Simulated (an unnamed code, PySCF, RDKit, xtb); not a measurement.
**SiCS2: a search for the lowest isomer**

Task: start from the formula SiCS2, draw up candidate structures, narrow them down in stages, and characterise the one that lies lowest at 298.15 K.

The funnel: GFN2-xTB relaxations, single points with a density functional, relaxations at PBE-D3(BJ)/def2-SVP, harmonic vibrations, and a last energy at a higher level. All values are calculated.

7 further runs of the same task are left out: 7 set aside as unsound or not needed.

## 1. Candidates

A program enumerates the bonding patterns with one Lewis structure each (two rings at most, one unusual centre or charged pair), with their diastereomers. O–O, O–halogen and N–halogen bonds and N–N–N chains are not drawn. That gives 9 candidates.

```tsv
label	SMILES	spin
c015	[Si]=C=S=S	singlet
c132	[Si]=C1SS1	singlet
c164	[Si]1=C2S[S@]=12	singlet
c371	[C+]#[Si-]1SS1	singlet
c680	[Si]=S=C=S	triplet
c713	S=C=[Si]=S	singlet
c732	[Si]=C1SS1	triplet
c813	[Si]=C=S=S	triplet
c980	[Si]=S=C=S	singlet
```

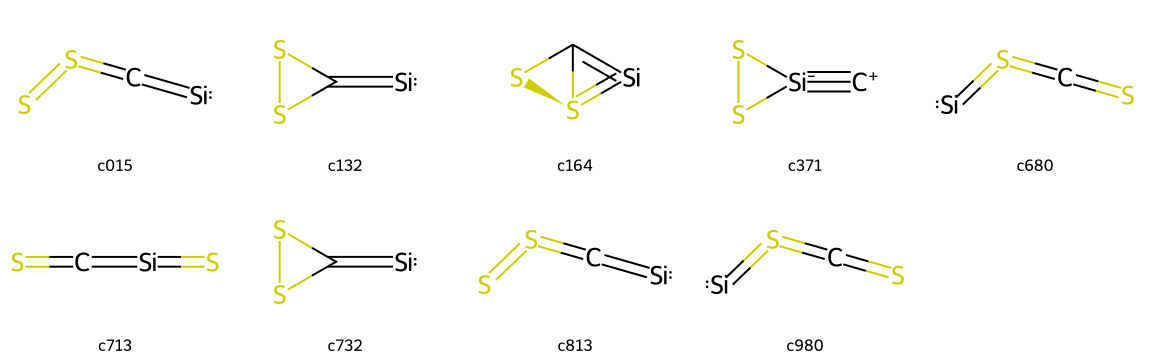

Structural formulas of the candidates.

Candidates are built by distance geometry, with a force field where one applies, in up to four conformers (letters a to d). 6 starts with atoms placed at random are added, to find patterns that the rules miss.

## 2. First filter: tight binding

All 15 starts are relaxed the same way. One of them, c680a (enumerated, embedded by distance geometry and MMFF94), in full:

Contents of start.xyz:

```xyz
4
c680a
C      1.423594    -1.488292     0.709066
S     -0.010820    -1.354505    -0.122637
S      2.999458    -1.595506     1.626767
Si    -1.205924    -2.864158     0.926965
```

Launch:

```console
xtb start.xyz --gfn 2 --opt --uhf 2
```

What it wrote, shortened:

```text
* xtb version 6.7.1
[...]
          :  # basis functions                  34          :
[...]
          :  # electrons                        20          :
[...]
          :  Hamiltonian                  GFN2-xTB          :
[...]
          :  net charge                          0          :
          :  unpaired electrons                  2          :
[...]
   *** convergence criteria satisfied after 22 iterations ***
[...]
   *** GEOMETRY OPTIMIZATION CONVERGED AFTER 21 ITERATIONS ***
[...]
   *** convergence criteria satisfied after 3 iterations ***
[...]
         ::                     SUMMARY                     ::
         :::::::::::::::::::::::::::::::::::::::::::::::::::::
         :: total energy             -10.243887200287 Eh    ::
         :: gradient norm              0.000265490069 Eh/a0 ::
         :: HOMO-LUMO gap              1.154446355782 eV    ::
         ::.................................................::
         :: SCC energy               -10.300500147542 Eh    ::
         :: -> isotropic ES            0.008849618402 Eh    ::
         :: -> anisotropic ES         -0.003277832273 Eh    ::
         :: -> anisotropic XC          0.000257677055 Eh    ::
         :: -> dispersion             -0.004234024007 Eh    ::
         :: repulsion energy           0.056612947255 Eh    ::
         :: add. restraining           0.000000000000 Eh    ::
         :: total charge               0.000000000136 e     ::
         :::::::::::::::::::::::::::::::::::::::::::::::::::::
[...]
        11        1.0000           -0.3203186              -8.7163 (HOMO)
        12                         -0.2778935              -7.5619 (LUMO)
[...]
     #   Z          covCN         q      C6AA      α(0)
     1   6          2.827     0.023    27.490     8.591
     2  16          1.765    -0.268   152.553    20.789
     3  16          1.061    -0.196   147.445    20.536
     4  14          1.646     0.441   183.499    28.808
[...]
     #   Z sym  total        # sym  WBO       # sym  WBO       # sym  WBO
 ---------------------------------------------------------------------------
     1   6      3.905 --     3      1.605     2      1.296     4      1.005
     2  16      2.274 --     1      1.296     4      0.666     3      0.312
     3  16      2.207 --     1      1.605     2      0.312     4      0.290
     4  14      1.961 --     1      1.005     2      0.666     3      0.290
 ---------------------------------------------------------------------------
[...]
molecular dipole:
                 x           y           z       tot (Debye)
 q only:       -1.386      -1.251       0.676
   full:       -0.962      -0.896       0.499       3.575
molecular quadrupole (traceless):
[...]
          | TOTAL ENERGY              -10.243887200287 Eh   |
          | GRADIENT NORM               0.000265490069 Eh/α |
          | HOMO-LUMO GAP               1.154446355782 eV   |
           -------------------------------------------------
[...]
```

## 3. The minima found

15 of the 15 relaxations converged; 5 ended on a minimum already found. 10 distinct structures remain:

```tsv
label	start	SMILES after	spin	energy (kcal/mol)	note
c980a	drawn	[S][C]1[Si][S]1 ‡	singlet	0.0	bonds changed
c713a	drawn	S=C=[Si]=S	singlet	3.7	
c581	random	[C]1[S][Si][S]1 ‡	singlet	17.3	
c132a	drawn	[Si]=C1SS1	singlet	22.3	
c680a	drawn	[S][C]1[Si][S]1 ‡	triplet	26.7	bonds changed
c518	random and drawn	[Si][C]1[S][S]1 ‡	singlet	29.6	
c015a	drawn	[Si]=C=S=S	singlet	30.2	
c732a	drawn	[Si][C]([S])[S]	triplet	33.9	bonds changed
c459	random and drawn	[C]1[Si][S][S]1 ‡	singlet	34.9	
c813a	drawn	[Si][C][S][S] ‡	triplet	48.4
```

‡ marks the bonded skeleton alone, with all bonds drawn single: no Lewis structure was assigned that passes a check against the bond lengths.

GFN2-xTB has no spin polarisation, so it can't rank spin states and is rough for open shells.

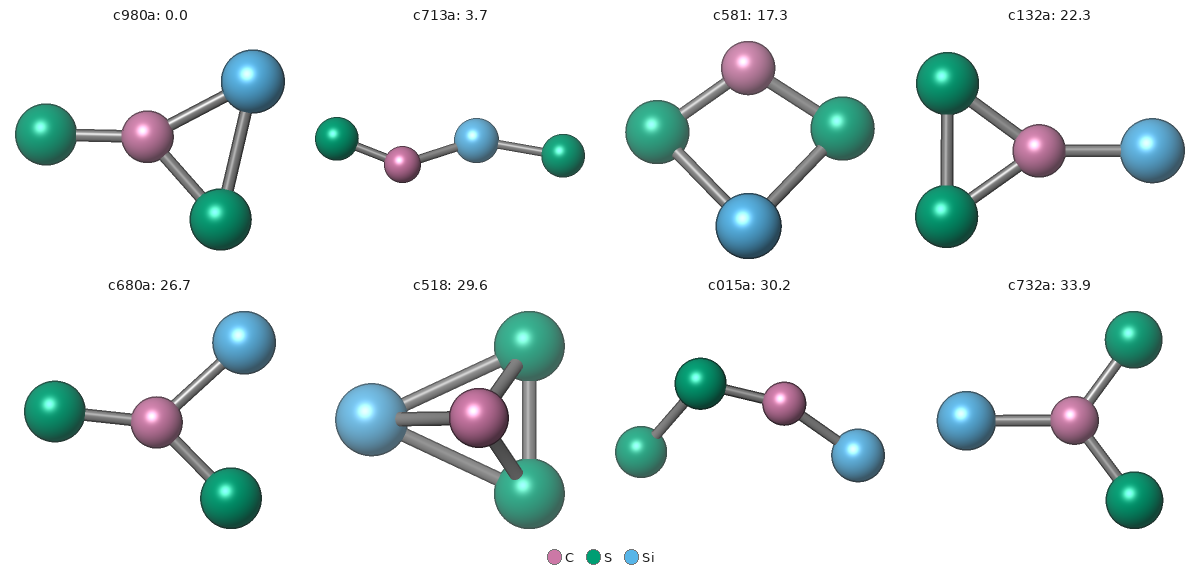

The 8 lowest minima that did not fall apart, with their GFN2-xTB energies in kcal/mol.

## 4. Single points on the low minima

A choice of the minima (the low ones first, few conformers of a pattern, up to a cap) and the lowest that fell apart get a single point at r2SCAN-D4/def2-SVP on the tight-binding geometry, and one at HF/STO-3G for comparison. The lowest singlets are also tried as triplets at the same geometry (label ending in t). The first, c980a:

Contents of input.yaml:

```yaml
crystal:
  periodic: [false, false, false]
  atoms:
    - {symbol: C, position_ang: [1.113452, -1.821268, 0.914295]}
    - {symbol: S, position_ang: [0.148747, -1.105219, -0.362825]}
    - {symbol: S, position_ang: [2.624419, -1.571154, 1.422339]}
    - {symbol: Si, position_ang: [-0.546516, -2.719058, 1.033547]}
basis:
  gaussian:
    orbitals: def2-SVP
scf:
  lower_state_search: "off"
hamiltonian:
  xc: {name: r2SCAN}
  dispersion: d4
```

Launch:

```console
dft run input.yaml --threads 1 --pin off --max-ram 2610MiB --events-out events.jsonl --progress --plain --runs-dir runs
```

What it wrote, shortened:

```text
Warning: RAYON_NUM_THREADS=1 ignored (pool sized by the plan → 1); use --threads N
Functional definition: r2SCAN
  name "r2SCAN"
[...]
764 factors; their error is unknown
[...]
mean field -30571.13862072 eV, -1123.4686224493 hartree, gradient 4.5e-6 eV, S^2 0.000000; 0 other end points of the search recorded, 0 dependent functions left out
reference -30571.13862764 eV, -1123.4686227037 hartree; 26, 26 occupied and 42, 42 virtual orbitals, 764 factors
Total energy: -30571.17417766 eV, -1123.4699291429 hartree
Checks for a lower state left out: stability, starts, cluster_reference, orbital_swaps, neighbouring_geometries, increment
```

Run time: 1.9 s. Hardware: 1 thread of Arm Neoverse V2, shared host.

Relative energies in kcal/mol, each column from its lowest structure that stays in one piece:

```tsv
label	SMILES	spin	GFN2-xTB	HF/STO-3G	r2SCAN-D4/def2-SVP
c980a	[S][C]1[Si][S]1 ‡	singlet	0.0	0.0	0.0
c713at	S=C=[Si]=S	triplet	–	–	18.9
c713a	S=C=[Si]=S	singlet	3.7	57.3	20.1
c680a	[S][C]1[Si][S]1 ‡	triplet	26.7	18.7	21.3
c581	[C]1[S][Si][S]1 ‡	singlet	17.3	20.2	27.7
c581t	[C]1[S][Si][S]1 ‡	triplet	–	–	41.1
c732a	[Si][C]([S])[S]	triplet	33.9	18.8	43.8
c132a	[Si]=C1SS1	singlet	22.3	41.6	49.7
c015a	[Si]=C=S=S	singlet	30.2	104.5	51.1
c518	[Si][C]1[S][S]1 ‡	singlet	29.6	56.5	55.8
c459	[C]1[Si][S][S]1 ‡	singlet	34.9	65.8	60.9
c813a	[Si][C][S][S] ‡	triplet	48.4	48.2	63.6
```

‡ marks the bonded skeleton alone, with all bonds drawn single: no Lewis structure was assigned that passes a check against the bond lengths.

## 5. Refinement at PBE-D3(BJ)/def2-SVP

3 candidates are relaxed at PBE-D3(BJ)/def2-SVP (chosen among the lowest in one piece, with other spins of them). The first, c980a:

Changes to input.yaml since step 4:

```diff
@@ -10,6 +10,8 @@
     orbitals: def2-SVP
+hamiltonian:
+  xc: {name: PBE}
+  dispersion: d3bj
 scf:
-  lower_state_search: "off"
-hamiltonian:
-  xc: {name: r2SCAN}
-  dispersion: d4
+  lower_state_search: off
+relax:
+  f_tol: 0.003
```

Launch:

```console
dft run input.yaml --threads 1 --pin off --max-ram 2610MiB --events-out events.jsonl --progress --plain --runs-dir runs
```

What it wrote, shortened:

```text
Warning: RAYON_NUM_THREADS=1 ignored (pool sized by the plan → 1); use --threads N
[...]
Functional definition: PBE
  name "PBE"
[...]
764 factors; their error is unknown
[...]
mean field -30559.57869591 eV, -1123.0438030484 hartree, gradient 3.5e-6 eV, S^2 0.000000; 0 other end points of the search recorded, 0 dependent functions left out
[...]
reference -30559.57871930 eV, -1123.0438039077 hartree; 26, 26 occupied and 42, 42 virtual orbitals, 764 factors
relax step   1: F+E_penalty+E_count = -30559.73621094 eV  Δ(F+E_penalty+E_count) = +0.000e0 eV  max|allowed force component| = 9.253e-1 eV/Å  Δτ_max = 0.0000 Å  (18 SCF iters, accepted)
[...]
relax step   5: F+E_penalty+E_count = -30559.80182849 eV  Δ(F+E_penalty+E_count) = -3.427e-3 eV  max|allowed force component| = 2.439e-2 eV/Å  Δτ_max = 0.0170 Å  (22 SCF iters, accepted)
[...]
relax step   6: F+E_penalty+E_count = -30559.80187417 eV  Δ(F+E_penalty+E_count) = -4.569e-5 eV  max|allowed force component| = 2.137e-3 eV/Å  Δτ_max = 0.0022 Å  (14 SCF iters, accepted)
Total energy: -30559.80189762 eV, -1123.0520055599 hartree
Atom 0 at     1.135840    -1.833795     0.939430 Å, force    -0.002137    -0.000984    -0.000212 eV/Å
Atom 1 at     0.088059    -1.120967    -0.377026 Å, force    -0.000198    -0.001279     0.001324 eV/Å
Atom 2 at     2.652492    -1.575516     1.441610 Å, force     0.001817     0.000730     0.000230 eV/Å
Atom 3 at    -0.536289    -2.686421     1.003342 Å, force     0.000518     0.001532    -0.001343 eV/Å
Dipole moment:    -0.381153    -0.157641    -0.025355 e Å
Checks for a lower state left out: stability, starts, cluster_reference, orbital_swaps, neighbouring_geometries, increment
```

Run time: 6.6 s. Hardware: 1 thread of Arm Neoverse V2, shared host.

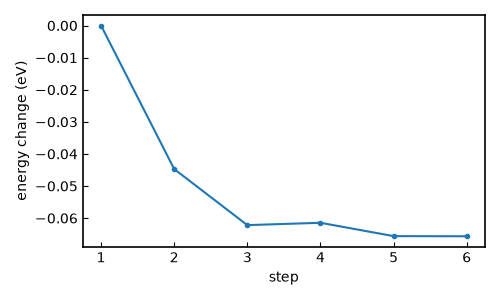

Energy along the run, all evaluated steps.

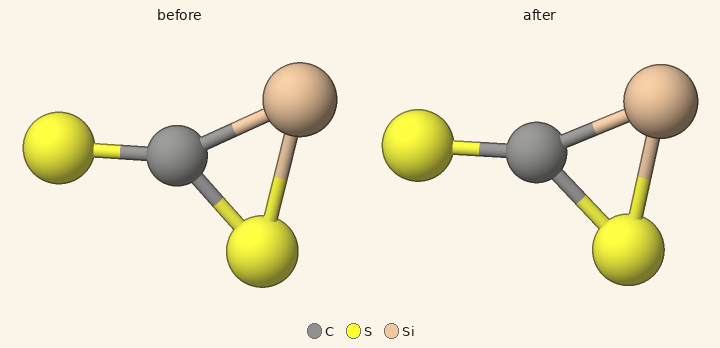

Before and after, at one scale.

After the run. Bond lengths: C1–S2 1.827 Å, C1–S3 1.618 Å, C1–Si4 1.878 Å, S2–Si4 2.179 Å. Angles: C1–S2–Si4 55.1°, S2–C1–S3 134.3°, S2–C1–Si4 72.0°, S3–C1–Si4 153.7°, C1–Si4–S2 52.9°.

## 6. After refinement

```tsv
label	spin	r2SCAN-D4/def2-SVP (kcal/mol)	PBE-D3(BJ)/def2-SVP, relaxed (kcal/mol)	time
c980a	singlet	0.0	0.0	6.6 s
c713a	singlet	20.1	14.7	13 s
c713at	triplet	18.9	19.1	29 s
```

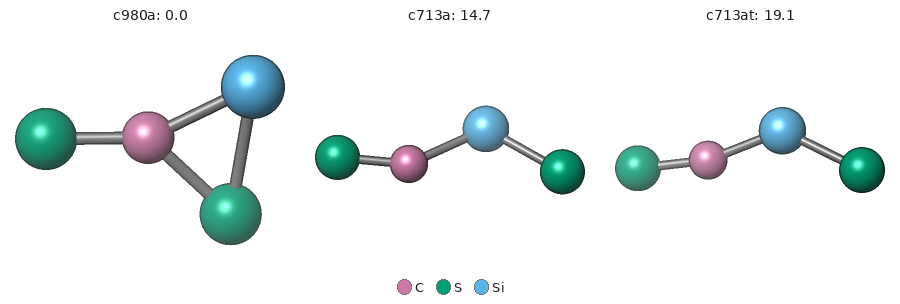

The relaxed structures, with energies at PBE-D3(BJ)/def2-SVP in kcal/mol.

## 7. Vibrations and thermal terms

The lowest few in one piece go on as finalists. Harmonic vibrations at PBE-D3(BJ)/def2-SVP test each finalist and give the zero-point energy and the thermal terms. The first, c980a:

Contents of input.yaml:

```yaml
crystal:
  periodic: [false, false, false]
  atoms:
    - {symbol: C, position_ang: [1.135840, -1.833795, 0.939430]}
    - {symbol: S, position_ang: [0.088059, -1.120967, -0.377026]}
    - {symbol: S, position_ang: [2.652492, -1.575516, 1.441610]}
    - {symbol: Si, position_ang: [-0.536289, -2.686421, 1.003342]}
basis:
  gaussian:
    orbitals: def2-SVP
magnetization:
  spin_polarized: false
  initial_magnetization: 0
hamiltonian:
  xc: pbe
  dispersion: d3bj
scf:
  lower_state_search: "off"
phonons: {}
```

Launch:

```console
dft run input.yaml --threads 1 --pin off --max-ram 2610MiB --events-out events.jsonl --progress --plain --runs-dir runs
```

What it wrote, shortened:

```text
Warning: RAYON_NUM_THREADS=1 ignored (pool sized by the plan → 1); use --threads N
Functional definition: PBE
  name "PBE"
[...]
764 factors; their error is unknown
[...]
mean field -30559.64533954 eV, -1123.0462521565 hartree, gradient 4.6e-7 eV, S^2 0.000000; 0 other end points of the search recorded, 0 dependent functions left out
[...]
reference -30559.64536292 eV, -1123.0462530158 hartree; 26, 26 occupied and 42, 42 virtual orbitals, 764 factors
[...]
764 factors; their error is unknown
mean field -30559.64519028 eV, -1123.0462466713 hartree, gradient 1.8e-6 eV, S^2 0.000000; 0 other end points of the search recorded, 0 dependent functions left out
[...]
reference -30559.64521366 eV, -1123.0462475306 hartree; 26, 26 occupied and 42, 42 virtual orbitals, 764 factors
[...]
764 factors; their error is unknown
[...]
764 factors; their error is unknown
mean field -30559.64532702 eV, -1123.0462516962 hartree, gradient 1.7e-6 eV, S^2 0.000000; 0 other end points of the search recorded, 0 dependent functions left out
[...]
reference -30559.64535040 eV, -1123.0462525556 hartree; 26, 26 occupied and 42, 42 virtual orbitals, 764 factors
Total energy: -30559.80190321 eV, -1123.0520057654 hartree
Atom 0 at     1.135840    -1.833795     0.939430 Å, force    -0.002187    -0.000874    -0.000359 eV/Å
Atom 1 at     0.088059    -1.120967    -0.377026 Å, force    -0.000173    -0.001280     0.001339 eV/Å
Atom 2 at     2.652492    -1.575516     1.441610 Å, force     0.001801     0.000667     0.000292 eV/Å
Atom 3 at    -0.536289    -2.686421     1.003342 Å, force     0.000559     0.001487    -0.001273 eV/Å
Dipole moment:    -0.381153    -0.157640    -0.025356 e Å
Vibrations: 254.41 300.91 379.22 543.28 567.47 1187.07 cm⁻¹, zero-point energy 0.200381 eV
Checks for a lower state left out: stability, starts, cluster_reference, orbital_swaps, neighbouring_geometries, increment
```

It took 22 s on 1 thread of Arm Neoverse V2, shared host.

## 8. Zero-point energy and free-energy terms

At 298.15 K and 1 atm, ideal gas, rigid rotor and harmonic oscillator:

```tsv
label	SMILES	spin	point group	lowest mode (cm⁻¹)	zero-point (kcal/mol)	G − E (kcal/mol)
c980a	[S][C]1[Si][S]1 ‡	singlet	Cs	254	4.6	-13.4
c713a	[S][C][Si][S] ‡	singlet	Cs	50	3.9	-15.3
c713at	S=C=[Si]=S	triplet	Cs	56	4.4	-15.0
```

‡ marks the bonded skeleton alone, with all bonds drawn single: no Lewis structure was assigned that passes a check against the bond lengths.

## 9. Energies at the top level

Each finalist gets a single point at CCSD(T)/def2-TZVPP.

c980a, CCSD(T)/def2-TZVPP:

Changes to input.yaml since step 7:

```diff
@@ -9,11 +9,5 @@
   gaussian:
-    orbitals: def2-SVP
-magnetization:
-  spin_polarized: false
-  initial_magnetization: 0
-hamiltonian:
-  xc: pbe
-  dispersion: d3bj
-scf:
-  lower_state_search: "off"
-phonons: {}
+    orbitals: def2-TZVPP
+correlation:
+  method: ccsd_t
+  frozen_orbitals: {S: 5, C: 1, Si: 5}
```

Launch:

```console
dft run input.yaml --threads 1 --pin off --max-ram 2610MiB --events-out events.jsonl --progress --plain --runs-dir runs
```

What it wrote, shortened:

```text
Warning: RAYON_NUM_THREADS=1 ignored (pool sized by the plan → 1); use --threads N
Functional definition: HF
  name "HF"
[...]
933 factors; integrals over basis functions are off by at most 1.1e-3 eV
[...]
mean field -30527.09619572 eV, -1121.8500931838 hartree, gradient 2.0e-6 eV, S^2 0.000000; 2 other end points of the search recorded, 0 dependent functions left out; unrestricted orbitals would lower it
16 core orbitals not correlated: weight in the atoms' cores, before any rotation towards them, 1.000 or more for the frozen orbitals, at most 0.000 for the correlated occupied ones
reference -30527.09619572 eV, -1121.8500931838 hartree; 10, 10 occupied and 131, 131 virtual orbitals, 933 factors
second order -16.10626300 eV of doubles, -0.00000000 eV of singles
cycle   1  -16.08802107 eV  change    1.8e-2 eV  update   1.4e-1
[...]
cycle  13  -16.83118603 eV  change   -2.2e-6 eV  update   5.3e-6
perturbative correction -1.14044313 eV, -0.0419105119 hartree
Total energy: -30545.06782488 eV, -1122.5105383736 hartree
```

Run time: 42 s. Hardware: 1 thread of Arm Neoverse V2, shared host; peak memory 0.96 GiB.

## 10. c713a at CCSD(T)/def2-TZVPP

Contents of input.yaml:

```yaml
crystal:
  periodic: [false, false, false]
  atoms:
    - {symbol: C, position_ang: [0.639074, -2.494785, 1.334310]}
    - {symbol: S, position_ang: [-0.187473, -3.527110, 2.170080]}
    - {symbol: S, position_ang: [2.274676, -0.213534, -0.504817]}
    - {symbol: Si, position_ang: [0.546909, -0.987240, 0.139120]}
basis:
  gaussian: {orbitals: def2-TZVPP}
correlation: {method: ccsd_t, frozen_orbitals: {S: 5, C: 1, Si: 5}}
```

Launch:

```console
dft run input.yaml --threads 1 --pin off --max-ram 2610MiB --events-out events.jsonl --progress --plain --runs-dir runs
```

What it wrote, shortened:

```text
Warning: RAYON_NUM_THREADS=1 ignored (pool sized by the plan → 1); use --threads N
Functional definition: HF
  name "HF"
[...]
931 factors; integrals over basis functions are off by at most 6.6e-4 eV
[...]
mean field -30526.19958391 eV, -1121.8171433075 hartree, gradient 5.5e-6 eV, S^2 0.000000; 4 other end points of the search recorded, 0 dependent functions left out; unrestricted orbitals would lower it
determinant -30526.19958391 eV, -1121.8171433075 hartree, with singles and doubles -30543.26426959 eV, -1122.4442589392 hartree
determinant -30522.82433047 eV, -1121.6931050314 hartree, with singles and doubles -30540.44931629 eV, -1122.3408113134 hartree
16 core orbitals not correlated: weight in the atoms' cores, before any rotation towards them, 1.000 or more for the frozen orbitals, at most 0.000 for the correlated occupied ones
reference -30526.19958391 eV, -1121.8171433075 hartree; 10, 10 occupied and 131, 131 virtual orbitals, 931 factors
second order -16.26441623 eV of doubles, -0.00000000 eV of singles
cycle   1  -16.90032599 eV  change   -7.0e-1 eV  update   2.7e-2
[...]
cycle  12  -16.95125851 eV  change   -2.0e-5 eV  update   1.9e-5
perturbative correction -1.26817792 eV, -0.0466046790 hartree
Total energy: -30544.41902034 eV, -1122.4866952468 hartree
```

Wall time 45 s (1 thread of Arm Neoverse V2, shared host); peak memory 0.96 GiB.

For c980a, c713a the log finds that unrestricted Hartree-Fock orbitals lie lower, a sign to watch the closed-shell reference there.

## 11. Putting it together

Energies in kcal/mol from c980a; G adds the thermal terms to the CCSD(T)/def2-TZVPP energy. The columns left of the relaxed level are at the tight-binding geometries.

```tsv
label	SMILES	spin	r2SCAN-D4/def2-SVP	PBE-D3(BJ)/def2-SVP	HF/def2-TZVPP	MP2/def2-TZVPP	CCSD(T)/def2-TZVPP	G	share at equilibrium	T1
c980a	[S][C]1[Si][S]1 ‡	singlet	0.0	0.0	0.0	0.0	0.0	0.0	100.0 %	0.022
c713a	[S][C][Si][S] ‡	singlet	20.1	14.7	20.7	17.0	15.0	13.1	< 0.1 %	0.028
c713at	S=C=[Si]=S	triplet	18.9	19.1	7.0	31.5	23.8	22.2	< 0.1 %	0.040
```

‡ marks the bonded skeleton alone, with all bonds drawn single: no Lewis structure was assigned that passes a check against the bond lengths.

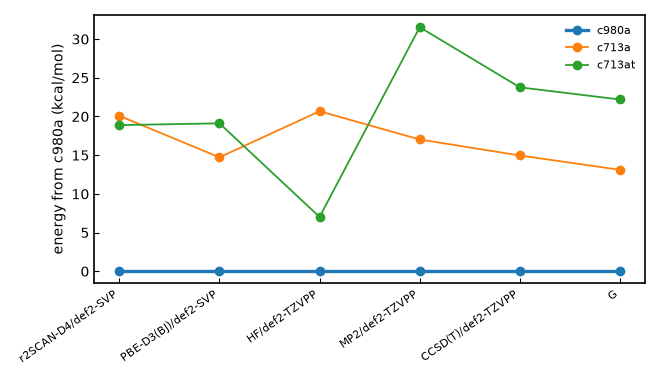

The finalists at each level, measured from c980a.

Lowest found: c980a, `[S][C]1[Si][S]1` ‡, a singlet of point group Cs. Bond lengths: C1–S2 1.827 Å, C1–S3 1.618 Å, C1–Si4 1.878 Å, S2–Si4 2.179 Å. Angles: C1–S2–Si4 55.1°, S2–C1–S3 134.3°, S2–C1–Si4 72.0°, S3–C1–Si4 153.7°, C1–Si4–S2 52.9°.

```xyz
4

C     1.1358   -1.8338    0.9394
S     0.0881   -1.1210   -0.3770
S     2.6525   -1.5755    1.4416
Si   -0.5363   -2.6864    1.0033
```

‡ marks the bonded skeleton alone, with all bonds drawn single: no Lewis structure was assigned that passes a check against the bond lengths.

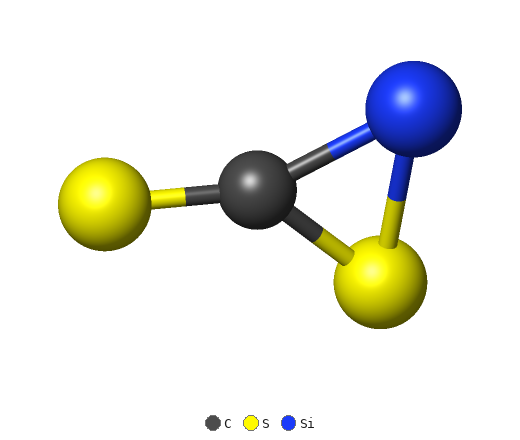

The lowest structure found, seen from a chosen angle (carbon dark grey, sulfur yellow, silicon blue).

(Part 1 of 2 ends here.)
